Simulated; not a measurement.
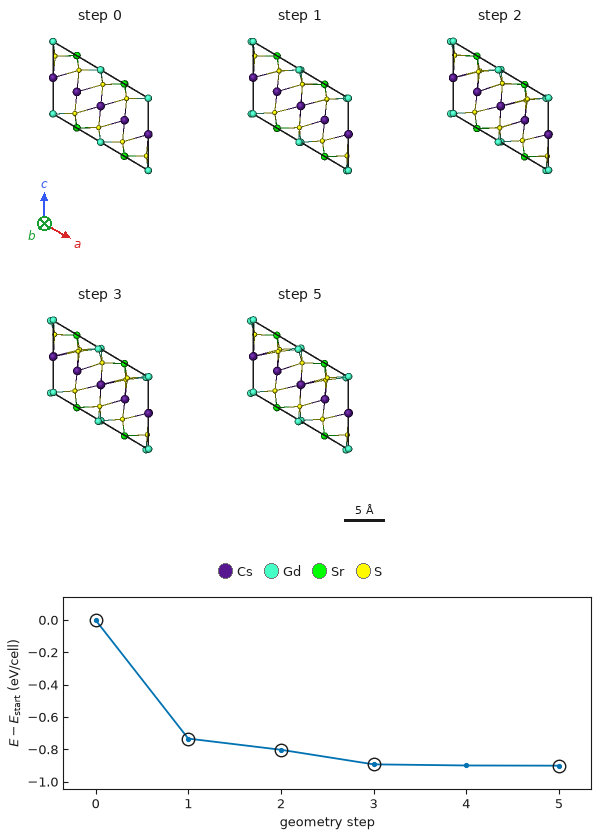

Frames of a relaxation of a defect cell of composition Cs4Sr2Gd2S7, marked on the history of the run. A ball-and-stick model of the larger cell on standard axes (2 times the calculation's cell), seen along the b axis.

Atoms near the defect were shaken at random by about 0.03 Å in each direction, so part of the fall in energy undoes that.

The calculation used an electronic-structure code, DFT PBEsol, scalar-relativistic, plane waves, PAW. (plane-wave cutoff 420 eV; k-point mesh 2 × 2 × 2; occupations gaussian; smearing width 0.02 eV; collinear spin; atoms relaxed in a fixed cell; force threshold 0.03 eV/Å; at most 40 steps)

Question: What happens along the run?

Answer: The largest move is that of an S atom, 0.32 Å roughly along [−1 0 −3]. Largest moves by element: S 0.32 Å, Gd 0.28 Å, Sr 0.18 Å, Cs 0.13 Å. The lattice vectors keep their values. Among the contacts that change: Cs–S 3.437 → 3.250 Å, S–Sr 2.750 → 2.918 Å, Cs–S 3.437 → 3.281 Å, Gd–S 2.739 → 2.593 Å. Bond angles that change, for instance: S–Gd–S 178.5° → 165.2°, S–Gd–S 178.3° → 165.2°, S–Gd–S 85.5° → 98.4°. Over 5 geometry steps the energy falls by 0.900 eV per cell of the calculation. The largest force component goes from 1.8 to 0.0077 eV/Å. From step 0 to 1: a Gd atom moves most (0.19 Å), energy −0.733 eV per cell of the calculation. From step 1 to 2: S atoms move most (0.13 Å), energy −69.1 meV per cell of the calculation. From step 2 to 3: an S atom moves most (0.08 Å), energy −90.2 meV per cell of the calculation. From step 3 to 5: a Cs atom moves most (0.04 Å), energy −8.2 meV per cell of the calculation.

Limits of the set-up: the periodic images lie only 8.2 Å apart, so the values are limited by the cell's size.

Time and hardware: the PBEsol relaxation behind this (15 atoms in its input) needed 45 s of wall time on 8 threads of Arm Neoverse V1, with a peak memory of 2.1 GiB. Launch command: `dft run input.yaml --threads 8 --pin off --max-ram 14336MiB --backend cpu --events-out ev --progress --plain --runs-dir out`. The host was shared, so the time is rough. The program was a development build.
